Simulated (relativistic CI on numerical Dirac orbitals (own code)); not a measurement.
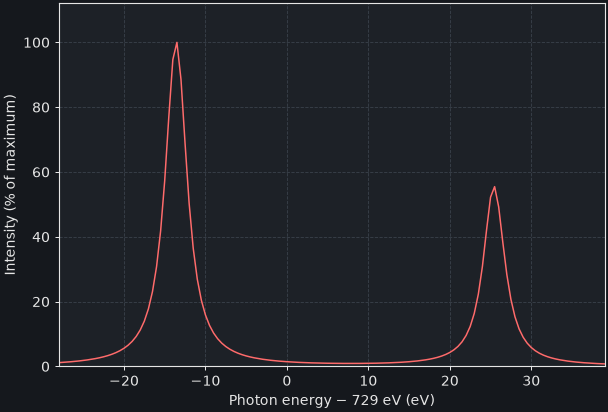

N₄,₅ X-ray absorption of Pa⁵⁺, [Rn], in a field of Oh symmetry with B40 = 9,120, B60 = 3,220 cm⁻¹ (Wybourne parameters). Multiplet model: relativistic Dirac–Coulomb–Breit theory, one configuration a step, Slater integrals scaled by 1, 300 K, Voigt broadening (Lorentzian 3 eV, Gaussian 0.5 eV full widths), computed with a radial Dirac CI code.

Give the peaks, the centroid and the ground-state spin.

The main maxima lie at 715.4 eV (100) and 754.4 eV (55), heights in % of the largest; the centroid is at 729.2 eV. The lower edge holds 0.65 of the intensity (branching ratio, edges parted at 735 eV), and the core spin-orbit splitting of the orbitals is 40.3 eV. The ground state has S = 0.00.

Caveat: free-ion energies, so absolute edge positions are off by a few eV from solids.
